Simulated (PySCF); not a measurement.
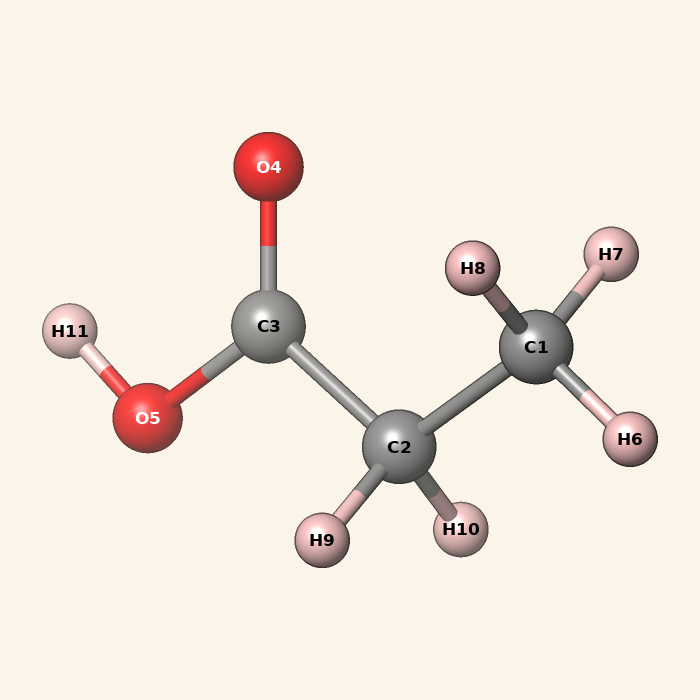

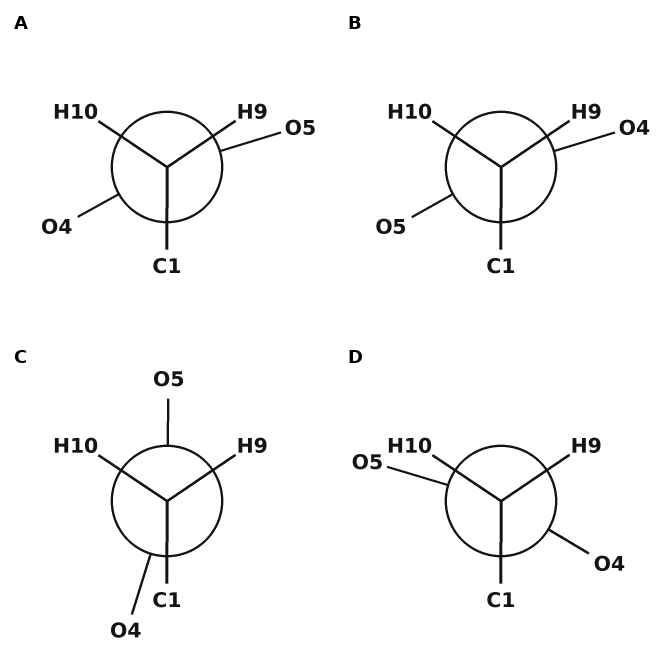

Distant atoms are faded towards the background colour. Bonds that would overlap in a projection are set slightly apart. The geometry was computed by an optimisation with PBE0-D3(BJ)/def2-SVP. No frequency run is at hand to confirm it as a minimum.

Which Newman projection shows the view along C2–C3, with C2 in front?

C. The torsion angle C1–C2–C3–O5 is −179°, antiperiplanar (anti).

The PBE0-D3(BJ)/def2-SVP geometry optimisation behind this (11 atoms in its input) took 30 s (wall time) on one thread (processor not recorded).
